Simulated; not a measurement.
# Y2COF MXene bilayer, AB: dipole of the cell against applied field, fitted and tested on a withheld row

System: Y2COF MXene bilayer, AB, 2 F, 4 Y, 2 C and 2 O in the cell. Cell as run: a = 3.497, b = 3.497, c = 30.924 Å, angles 90.0, 90.0, 120.0°, 10 atoms. From the study “Y2COF MXene bilayer (AB) in a perpendicular field”.

Method: plane-wave DFT, PBEsol-D3(BJ), built-in PAW; response to a field along the normal, atoms held. The program's warnings: xc potential rough in thin density. There is no gap over 0.03 eV, with or without the field. Spin-orbit coupling is left out.

Computed values, one withheld:

```tsv
applied field (V/Å)	dipole of the cell (e·Å)
-0.2	-0.2317
-0.1	?
0	-0.0739
0.1	0.0051
0.2	0.0841
0.35	0.2027
```

What dipole of the cell should the row at applied field = -0.1 V/Å hold? Fit a suitable law to the other rows.

**Law.** In a weak field the induced dipole is proportional to the field, so the points should lie on a straight line whose intercept is the permanent dipole. In symbols, p = c0 + c1 F, with dipole of the cell in e·Å.

**Fit.** Least squares on 5 rows: the means are 0.09 for F and -0.00274 for the value; the sums about the means are Sxx = 0.172 and Sxy = 0.135848. So c1 = Sxy/Sxx = 0.789814 and c0 = -0.00274 − c1 × 0.09 = -0.073823.

```tsv
applied field (V/Å)	computed	fit	computed − fit
-0.2	-0.2317	-0.23179	0.00009
0	-0.0739	-0.07382	-0.00008
0.1	0.0051	0.00516	-0.00006
0.2	0.0841	0.08414	-0.00004
0.35	0.2027	0.20261	0.00009
```

The slope, 0.79 e Å²/V, is the response of the cell; times 14.40 eV Å it is a polarisability volume α of 11.4 Å³. Over the cell's area of 10.59 Å², 4πα/A = 13.5 Å, which in a slab model is d (1 − 1/ε).

**Prediction.** At applied field = -0.1 V/Å the law predicts -0.15280 e·Å. The computed value is -0.1528 e·Å, within one unit of its last digit of the prediction. The row lies between fitted rows, so this is an interpolation. The miss is of the size of the rounding of the printed values.

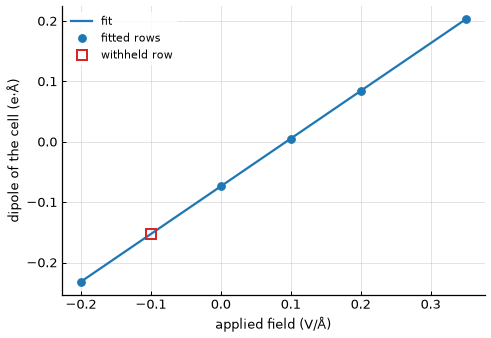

The rows, the fitted law and the withheld row.

Measured cost of this study's runs, whether or not they are used above (PBEsol-D3(BJ), spin-polarised, Y2COF, 10 atoms, k-mesh 18×18×1, cutoff 420 eV), all on 4 threads of AMD EPYC 9B45 (Zen 5), shared host:

| run | runs | wall time |
| --- | --- | --- |
| SCF, bands and DOS | 2 | 38 to 39 s each |
| SCF and bands | 4 | 23 to 26 s each |

[Logs are printed without paths, hosts, clocks, repeated set-up lines and the standing remarks that a program may print on its own settings, such as how far it seeks lower states.]

[Hosts, paths, dates, database ids (printed as entryN), source tags and the programs' standing remarks are cut or masked in the printed files.]

[Maps of the electrostatic potential energy from the program leave out the sawtooth potential of an applied field or a dipole correction, so their vacuum need not be flat; planar profiles and work functions include it.]
